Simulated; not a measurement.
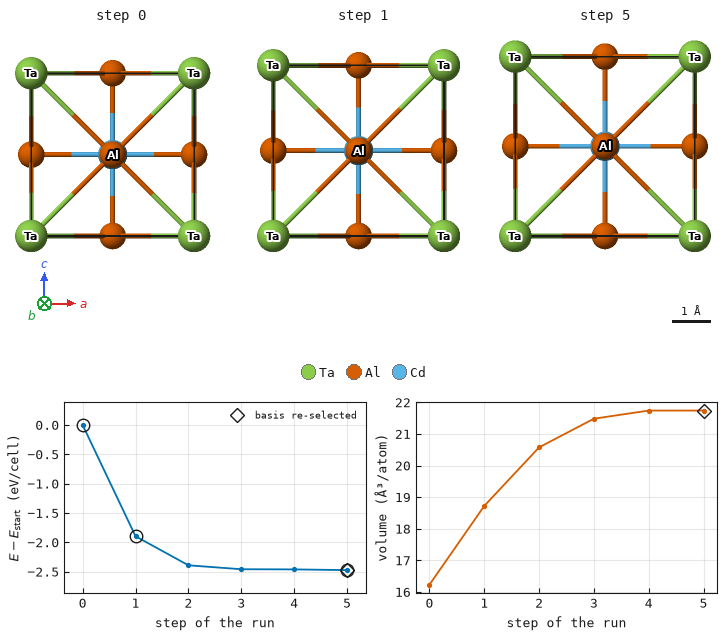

Frames of a relaxation of crystalline TaAl3Cd (built on the cubic perovskite type) (coarse preliminary run), marked on the history of the run. Style: ball-and-stick. Shown: the cell of the calculation, along the b axis.

Case: cubic perovskite type (Pm-3m, No. 221).

The calculation used DFT r2SCAN, scalar-relativistic, plane waves, PAW. Settings: plane-wave cutoff 500 eV; k-point mesh 4 × 4 × 4; occupations gaussian; smearing width 0.1 eV; no spin polarisation; cell and atoms relaxed; force threshold 0.04 eV/Å; at most 70 steps.

### Describe the path.

The atoms keep their places relative to the cell (all moves are under 0.005 Å). The volume changes by +33.9 %, with a = b = c 4.330 → 4.773 Å (+10.2 %). Near-neighbour distances that change, for instance: Al–Ta 3.062 → 3.375 Å, Al–Cd 2.165 → 2.386 Å. The space group stays Pm-3m (No. 221). After 4 accepted moves (5 points after the start) the energy has fallen by 2.471 eV per cell of the calculation. All forces vanish by symmetry, so only the cell relaxes. The pressure goes from 37.37 to 0.05 GPa. At 1 point the geometry stayed and the basis and grid were re-selected for the new cell (energy shift of 12.3 meV per cell of the calculation at most each time). The run took 23 s on 1 thread of Arm Neoverse V2 (shared host), peak memory 0.56 GiB. Energy changes below include the shifts from bases selected anew. From step 0 to 1: volume +15.3 %, energy −1.895 eV per cell of the calculation. From step 1 to 5: volume +16.1 %, energy −0.576 eV per cell of the calculation.
